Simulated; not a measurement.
# Thickness series of a Mo/GaN/Mo junction

Wanted: T(E), the conductance and its decay constant for Mo/GaN/Mo. Both electrodes are Mo bcc(001); the barrier is GaN zinc blende(001) (N and N faces). In the first transport cell, after relaxation, the nearest pair of electrode and barrier is Mo–N at 2.35 Å, along the normal, at the lower face and Mo–N at 2.35 Å, along the normal, at the upper one. All share a net of side 3.217 Å, which strains the lower electrode by +2.1 % and the barrier by +0.0 %, against typed lattice constants near PBE's. The first steps treat the bulk electrodes alone.

Method: PBE DFT, plane waves, PAW files, in the first sound run; inputs show where later runs differ.

## 1. Set-up

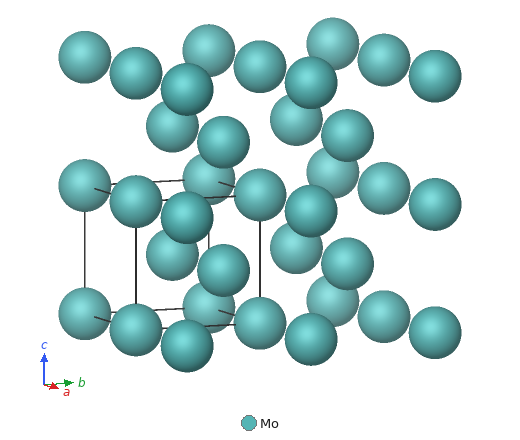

Start, viewed slightly off an axis; molybdenum teal. 2×2×2 cells are drawn. Some periodic images of atoms are drawn too.

## 2. Layer spacing of the electrode

The electrode is held to the junction's net and relaxed along the normal; its spacing is used for the ideal lead layers.

input.yaml reads:

```yaml
crystal:
  lattice:
    - [3.217, 0.0, 0.0]
    - [0.0, 3.217, 0.0]
    - [0.0, 0.0, 3.1031]
  atoms:
    - { symbol: Mo, position: [0.0, 0.0, 0.0] }
    - { symbol: Mo, position: [0.5, 0.5, 0.5] }
kpoints:
  mp_grid: { grid: [10, 10, 10] }
scf:
  occupations: { method: fermi_dirac, width: 0.1 }
  max_iter: 150
hamiltonian:
  xc: pbe
relax:
  f_tol: 0.01
  max_steps: 40
  cell: { fix: [a, b, angles] }
```

Command:

```bash
$ dft run input.yaml --threads 8 --pin off --max-ram 24576MiB --backend cpu --events-out ev --progress --plain --runs-dir out
```

Numbers of over 12 decimals in the logs are rounded to 6 here.

Output:

```text
Engine: dft, aarch64-unknown-linux-gnu
Pseudopotentials: kind: paw
Pseudopotential: Mo, paw, valence charge 14, recommended cutoff 420 eV (normal), Mo.paw
Functional definition: PBE
  parameter kappa = 0.804
  parameter beta = 0.066725
  exchange = pbe_x(kappa = kappa, mu = beta*pi^2/3)
  correlation = pbe_c(beta = beta)
Crystal: 2 atoms, lattice volume = 32.114 Å³
Basis set: ecut = 420 eV, 619 PW (Γ), exchange–correlation on 48×48×48 points (8 copies of the dense FFT grid, shifted against one another)
Bands: 18, of which v1, the nominal top of the filled ones, is band 14 counted from 1 (13 counted from 0)
Symmetry: 32 space group operations
Space group: I4/mmm (ITA 139), of the structure as read, at distance tolerance 3.2e-5 Å
k-points: 126 of 1000
Non-local potential: Mo, projectors of the file, l = 0: 3, l = 1: 2, l = 2: 2, l = 3: 1
PAW form: soft (Blöchl's): semilocal exchange-correlation on the pseudo side does not see the compensation charge
PAW one-centre angular grid: Mo, 590 points (default); XC on 64 Gauss nodes
Initial density: superposition of atomic densities (neutral atoms: chi_scale 0, normalization atom), corrected by the library's trained network
Initial wavefunctions: pseudopotential atomic-orbital guess
Functional: x = pbe(κ = 0.804, μ = 0.219515), c = pbe(β = 0.066725)
SCF iter   1: F=—  HF=-9912.034459 eV  |F-HF|=—  |Δ(HF+E_count)|=         —  Δρ=2.22e-3  dr2=7.68e-4  ethr=1.77e-3  ⟨swp⟩=5.1  Hψ=22745  notcnv=0
automatic band count: the SCF goes on with 22 bands, as 18 were too few: the levels above may hold too much charge
preconditioner: auto → none  [metal: Δε(μ)=0.029 eV  Ē_g=7.986 eV  σ=0.100 eV  W_gap=0.07  n_scr=6 (ndim 8)  ℏωp=22.7 eV  f_vac=0.000  D(μ)=1.29/eV (n_scr^D=6)  sad-step TF]
SCF iter   2: F=—  HF=-9912.034274 eV  |F-HF|=—  |Δ(HF+E_count)|=   1.85e-4  Δρ=1.38e-3  dr2=3.10e-4  ethr=2.74e-6  ⟨swp⟩=2.1  Hψ=4696  notcnv=0
SCF iter   3: F=—  HF=-9912.034302 eV  |F-HF|=—  |Δ(HF+E_count)|=   2.83e-5  Δρ=3.09e-4  dr2=1.57e-5  ethr=1.11e-6  ⟨swp⟩=1.8  Hψ=4148  notcnv=0
SCF iter   4: F=—  HF=-9912.034294 eV  |F-HF|=—  |Δ(HF+E_count)|=   8.25e-6  Δρ=1.11e-4  dr2=8.79e-7  ethr=5.60e-8  ⟨swp⟩=2.8  Hψ=4560  notcnv=0
iter 5 did not close the SCF: its close was put off for the readings that it lacked (scf_convergence_deferred on its scf_iter line)
SCF iter   5: F=-9912.034295 eV  HF=-9912.034295 eV  |F-HF|=6.98e-9  |Δ(HF+E_count)|=   6.51e-7  Δρ=1.06e-5  dr2=1.52e-8  ethr=3.14e-9  ⟨swp⟩=2.0  Hψ=4417  notcnv=0
SCF iter   6: F=-9912.034295 eV  HF=-9912.034295 eV  |F-HF|=8.57e-10  |Δ(HF+E_count)|=   9.61e-9  Δρ=2.76e-6  dr2=1.14e-9  ethr=5.44e-11  ⟨swp⟩=1.5  Hψ=7905  notcnv=0
SCF 1 converged in 6 iterations: F = -9912.034295 eV  dr2 = 1.14e-9
  greatest PAW one-centre occupation: 0.998 electrons in one spin orbital (limit 2), on the Mo atom at site 1 (counted from 0), in its partial waves of l = 0
relax step   1: F+E_penalty+E_count = -9912.03429482 eV  Δ(F+E_penalty+E_count) = +0.000e0 eV  max|allowed force component| = 1.657e-29 eV/Å  Δτ_max = 0.0000 Å  P = -4.154 GPa  Ω = 32.114 Å³  fix = [a, b, alpha, beta, gamma]  reactions: a -7.703, b -7.703 GPa  (6 SCF iters, dr2 threshold 1.00e-7 eV, accepted)
Crystal: 2 atoms, lattice volume = 32.843 Å³
Bands: 22, of which v1, the nominal top of the filled ones, is band 14 counted from 1 (13 counted from 0)
Initial density: handed on by an earlier stage of this run
Initial wavefunctions: those handed on with the density
iter 1 solved again at ethr=2.50e-6 eV; its pass at ethr=3.10e-3 eV (dr2=7.01e-4 eV) is discarded
SCF iter   1: F=—  HF=-9912.024407 eV  |F-HF|=—  |Δ(HF+E_count)|=         —  Δρ=2.65e-3  dr2=6.99e-4  ethr=2.50e-6  ⟨swp⟩=2.1  Hψ=16402  notcnv=0
preconditioner: auto → none  [metal: Δε(μ)=0.015 eV  Ē_g=7.787 eV  σ=0.100 eV  W_gap=0.04  n_scr=6 (ndim 8)  ℏωp=22.4 eV  f_vac=0.000  D(μ)=1.30/eV (n_scr^D=6)]
SCF iter   2: F=—  HF=-9912.024524 eV  |F-HF|=—  |Δ(HF+E_count)|=   1.17e-4  Δρ=1.31e-3  dr2=1.73e-4  ethr=2.50e-6  ⟨swp⟩=1.0  Hψ=2772  notcnv=0
SCF iter   3: F=—  HF=-9912.024577 eV  |F-HF|=—  |Δ(HF+E_count)|=   5.26e-5  Δρ=5.14e-5  dr2=3.49e-7  ethr=6.18e-7  ⟨swp⟩=1.0  Hψ=2772  notcnv=0
iter 4 did not close the SCF: its close was put off for the readings that it lacked (scf_convergence_deferred on its scf_iter line)
SCF iter   4: F=-9912.024577 eV  HF=-9912.024577 eV  |F-HF|=4.50e-9  |Δ(HF+E_count)|=   1.06e-7  Δρ=1.34e-5  dr2=1.27e-8  ethr=1.24e-9  ⟨swp⟩=2.3  Hψ=4441  notcnv=0
iter 5 did not close the SCF: its close was put off for the readings that it lacked (scf_convergence_deferred on its scf_iter line)
SCF iter   5: F=-9912.024577 eV  HF=-9912.024577 eV  |F-HF|=3.33e-10  |Δ(HF+E_count)|=   5.36e-9  Δρ=1.70e-6  dr2=4.34e-10  ethr=4.52e-11  ⟨swp⟩=2.6  Hψ=4623  notcnv=0
SCF iter   6: F=-9912.024577 eV  HF=-9912.024577 eV  |F-HF|=3.82e-11  |Δ(HF+E_count)|=  1.64e-10  Δρ=3.92e-7  dr2=5.21e-11  ethr=1.55e-12  ⟨swp⟩=1.0  Hψ=7828  notcnv=0
SCF 2 converged in 6 iterations: F = -9912.024577 eV  dr2 = 5.21e-11
relax step   2: F+E_penalty+E_count = -9912.02457680 eV  Δ(F+E_penalty+E_count) = +9.718e-3 eV  max|allowed force component| = 3.353e-29 eV/Å  Δτ_max = 0.0000 Å  P = -9.425 GPa  Ω = 32.843 Å³  energy of the carried Pulay correction = -2.019e-4 eV  fix = [a, b, alpha, beta, gamma]  (6 SCF iters, dr2 threshold 2.00e-7 eV, rejected (line search))
Crystal: 2 atoms, lattice volume = 32.332 Å³
iter 1 solved again at ethr=1.25e-6 eV; its pass at ethr=3.10e-3 eV (dr2=3.49e-4 eV) is discarded
SCF iter   1: F=—  HF=-9912.036046 eV  |F-HF|=—  |Δ(HF+E_count)|=         —  Δρ=1.85e-3  dr2=3.30e-4  ethr=1.25e-6  ⟨swp⟩=2.3  Hψ=16135  notcnv=0
preconditioner: auto → none  [metal: Δε(μ)=0.021 eV  Ē_g=7.924 eV  σ=0.100 eV  W_gap=0.05  n_scr=6 (ndim 8)  ℏωp=22.6 eV  f_vac=0.000  D(μ)=1.29/eV (n_scr^D=6)]
SCF iter   2: F=—  HF=-9912.036102 eV  |F-HF|=—  |Δ(HF+E_count)|=   5.63e-5  Δρ=9.15e-4  dr2=8.20e-5  ethr=1.18e-6  ⟨swp⟩=1.0  Hψ=2772  notcnv=0
SCF iter   3: F=—  HF=-9912.036127 eV  |F-HF|=—  |Δ(HF+E_count)|=   2.52e-5  Δρ=3.41e-5  dr2=1.53e-7  ethr=2.93e-7  ⟨swp⟩=1.0  Hψ=2772  notcnv=0
SCF iter   4: F=—  HF=-9912.036127 eV  |F-HF|=—  |Δ(HF+E_count)|=   8.91e-8  Δρ=9.83e-6  dr2=6.50e-9  ethr=5.46e-10  ⟨swp⟩=2.5  Hψ=4544  notcnv=0
SCF iter   5: F=—  HF=-9912.036127 eV  |F-HF|=—  |Δ(HF+E_count)|=   2.66e-9  Δρ=1.53e-6  dr2=2.96e-10  ethr=2.32e-11  ⟨swp⟩=2.6  Hψ=4724  notcnv=0
SCF iter   6: F=-9912.036127 eV  HF=-9912.036127 eV  |F-HF|=1.46e-11  |Δ(HF+E_count)|=  1.24e-10  Δρ=2.33e-7  dr2=1.85e-11  ethr=1.00e-12  ⟨swp⟩=5.4  Hψ=10427  notcnv=0
SCF 3 converged in 6 iterations: F = -9912.036127 eV  dr2 = 1.85e-11
relax step   3: F+E_penalty+E_count = -9912.03612726 eV  Δ(F+E_penalty+E_count) = -1.832e-3 eV  max|allowed force component| = 2.031e-29 eV/Å  Δτ_max = 0.0000 Å  P = -5.812 GPa  Ω = 32.332 Å³  energy of the carried Pulay correction = -6.085e-5 eV  fix = [a, b, alpha, beta, gamma]  reactions: a -8.648, b -8.648 GPa  (6 SCF iters, accepted)
[...]
relax step   4: F+E_penalty+E_count = -9912.03613456 eV  Δ(F+E_penalty+E_count) = -7.296e-6 eV  max|allowed force component| = 7.396e-31 eV/Å  Δτ_max = 0.0000 Å  P = -5.738 GPa  Ω = 32.322 Å³  energy of the carried Pulay correction = -5.807e-5 eV  fix = [a, b, alpha, beta, gamma]  reactions: a -8.605, b -8.605 GPa  (6 SCF iters, dr2 threshold 5.02e-8 eV, accepted)
Initial wavefunctions: pseudopotential atomic-orbital guess (no wavefunctions were taken with the density)
iter 1 solved again at ethr=1.91e-8 eV; its pass at ethr=3.10e-3 eV (dr2=5.35e-6 eV) is discarded
SCF iter   1: F=—  HF=-9912.036181 eV  |F-HF|=—  |Δ(HF+E_count)|=         —  Δρ=1.19e-4  dr2=1.08e-7  ethr=1.91e-8  ⟨swp⟩=3.0  Hψ=19499  notcnv=0
SCF iter   2: F=—  HF=-9912.036187 eV  |F-HF|=—  |Δ(HF+E_count)|=   6.13e-6  Δρ=5.95e-5  dr2=2.60e-8  ethr=3.85e-10  ⟨swp⟩=1.1  Hψ=2792  notcnv=0
SCF iter   3: F=—  HF=-9912.036189 eV  |F-HF|=—  |Δ(HF+E_count)|=   2.04e-6  Δρ=1.16e-6  dr2=1.12e-10  ethr=9.27e-11  ⟨swp⟩=1.0  Hψ=2772  notcnv=0
iter 4 did not close the SCF: its close was put off for the readings that it lacked (scf_convergence_deferred on its scf_iter line)
SCF iter   4: F=-9912.036189 eV  HF=-9912.036189 eV  |F-HF|=7.28e-12  |Δ(HF+E_count)|=  5.77e-10  Δρ=2.05e-7  dr2=3.06e-12  ethr=1.00e-12  ⟨swp⟩=2.6  Hψ=4107  notcnv=0
iter 5 did not close the SCF: its close was put off for the readings that it lacked (scf_convergence_deferred on its scf_iter line)
SCF iter   5: F=-9912.036189 eV  HF=-9912.036189 eV  |F-HF|=1.82e-12  |Δ(HF+E_count)|=  5.46e-12  Δρ=2.08e-8  dr2=6.29e-14  ethr=1.00e-12  ⟨swp⟩=1.0  Hψ=2772  notcnv=0
iter 6 did not close the SCF: its close was put off for the readings that it lacked (scf_convergence_deferred on its scf_iter line)
SCF iter   6: F=-9912.036189 eV  HF=-9912.036189 eV  |F-HF|=1.82e-12  |Δ(HF+E_count)|=  3.64e-12  Δρ=2.92e-9  dr2=1.19e-15  ethr=1.00e-12  ⟨swp⟩=1.0  Hψ=2772  notcnv=0
iter 7 did not close the SCF: its close was put off for the readings that it lacked (scf_convergence_deferred on its scf_iter line)
SCF iter   7: F=-9912.036189 eV  HF=-9912.036189 eV  |F-HF|=1.82e-12  |Δ(HF+E_count)|=    0.00e0  Δρ=8.29e-10  dr2=1.55e-16  ethr=1.00e-12  ⟨swp⟩=1.0  Hψ=2772  notcnv=0
SCF iter   8: F=-9912.036189 eV  HF=-9912.036189 eV  |F-HF|=1.82e-12  |Δ(HF+E_count)|=  1.82e-12  Δρ=3.43e-10  dr2=2.45e-17  ethr=1.00e-12  ⟨swp⟩=1.2  Hψ=6076  notcnv=0
SCF 5 converged in 8 iterations: F = -9912.036189 eV  dr2 = 2.45e-17
relax step   5: F+E_penalty+E_count = -9912.03618945 eV  Δ(F+E_penalty+E_count) = -5.489e-5 eV  max|allowed force component| = 3.944e-30 eV/Å  Δτ_max = 0.0000 Å  P = -5.739 GPa  Ω = 32.322 Å³  fix = [a, b, alpha, beta, gamma]  reactions: a -8.606, b -8.606 GPa  stress off target by 3.87e-3 GPa on what of the cell is left free  SCF on the basis re-selected at this cell (its energy is not comparable with the rows above)  (8 SCF iters)
basis re-selected at this cell: Δ(F+E_penalty+E_count) = -5.489e-5 eV, ΔP = -0.001 GPa vs the last step (what re-selecting the basis moved, of the pressure what is left beyond the Pulay correction that the steps carried, after the strain that the cell walked since its last selection, with what the two solves' SCF thresholds leave and, on support functions, any second-order correction that the steps lacked; it is no m [...]
SCF converged after 8 iterations
Free energy (F): -9912.036189 eV
Harris-Foulkes:  -9912.036189 eV  (|F-HF|=1.82e-12)
Internal energy: -9911.992996 eV  (E = F + TS)
E sigma→0 (E₀):  -9912.014593 eV
Entropy (-TS):   -0.043193 eV (-21.597 meV/atom)
Fermi energy:    20.316267 eV
--- Per-component energies (eV) ---
  E_band       = -131.138236
  E_kinetic    = 879.296720
  E_local      = -1615.922453  (includes V_loc(G=0)·N_el)
  E_nonlocal   = 284.914908
  E_hartree    = 532.524619
  E_xc         = -366.280857
  E_vxc        = -457.073020  (∫ρ·V_xc dr)
  E_paw        = -6402.175406  (= ΣΔE_a)
  E_vpaw       = -287.403712  (= ΣTr[D̂ρ^β])
  E_aug_tail   = 0.000083  (compensation charges beyond the density's cutoff)
  E_ewald      = -3224.350610
  E_smearing   = -0.043193  (= −TS)
  E_closure    = 0.000000  (closes the sum)
  Σ components = -9912.036189   (vs F -9912.036189, Δ=0.00e0)
--- Forces (eV/Å), atoms counted from 1 ---
  atom   1  Mo     0.00000000     0.00000000     0.00000000
  atom   2  Mo    -0.00000000    -0.00000000    -0.00000000
  max |Σ_I F_I| component: 3.25e-30 eV/Å
--- Stress (GPa, compression-positive) ---
       -8.606231      -0.000000      -0.000000
       -0.000000      -8.606231      -0.000000
       -0.000000      -0.000000      -0.003874
  P = ⅓ Tr σ = -5.7388 GPa (-57.388 kbar)
--- Relaxed structure (4 steps of the walk, 3 accepted, 1 SCFs on fresh bases) ---
  F+E_penalty+E_count = -9912.03618945 eV   max|allowed force component| = 3.944e-30 eV/Å   (the final SCF, on the basis selected at the relaxed cell)
  cell:  # Å, volume = 32.3223 Å³
    - [3.217, 0, 0]
    - [0, 3.217, 0.0]
    - [0, 0.0, 3.123204]
  atoms:
    - { symbol: Mo, position: [0.0, 0.0, 0.0] }
    - { symbol: Mo, position: [0.5, 0.5, 0.5] }
```

Wall time 2.4 s (8 threads of Arm Neoverse V2, shared host); peak memory 0.4 GiB.

Step by step:

```csv
step,energy less that of the first step (eV),largest force component (eV/Å),pressure (GPa),volume (Å³)
1,0.0000,0.0000,-4.15,32.11
2,0.0097,0.0000,-9.42,32.84
3,-0.0018,0.0000,-5.81,32.33
4,-0.0018,0.0000,-5.74,32.32
5*,-0.0019,0.0000,-5.74,32.32
```

Relaxation steps marked * repeat the geometry before them on a plane-wave basis chosen anew for their cell, so energy and pressure can jump there. Relaxation step 2 was tried and not accepted.

The run keeps the 32 symmetry operations that it works with, so distortions that break them were not tested.

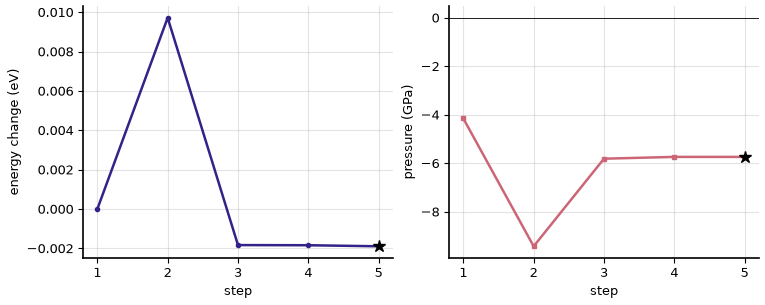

Energy and pressure along the relaxation. Stars mark steps on a basis chosen anew.

```csv
"conventional cell, symmetrised",before,after,change
a (Å),3.217,3.217,+0.0 %
b (Å),3.217,3.217,+0.0 %
c (Å),3.103,3.123,+0.6 %
volume (Å³/atom),16.06,16.16,+0.6 %
```

The relaxed structure:

```
Mo
1.0
     3.21700    0.00000    0.00000
     0.00000    3.21700    0.00000
     0.00000    0.00000    3.12320
Mo
2
Cartesian
  0.0000 0.0000 0.0000
  1.6085 1.6085 1.5616
```

Numbers from this step:

```
free energy  : -9912.0362 eV
Fermi energy : 20.32 eV
pressure     : -5.739 GPa
```

The cell grew by 0.6 % in volume.

[end of part 1 of 7]

[Logs are printed without paths, hosts, clocks, repeated set-up lines and the standing remarks that a program may print on its own settings, such as how far it seeks lower states.]

[Hosts, paths, dates, database ids (printed as entryN), source tags and the programs' standing remarks are cut or masked in the printed files.]
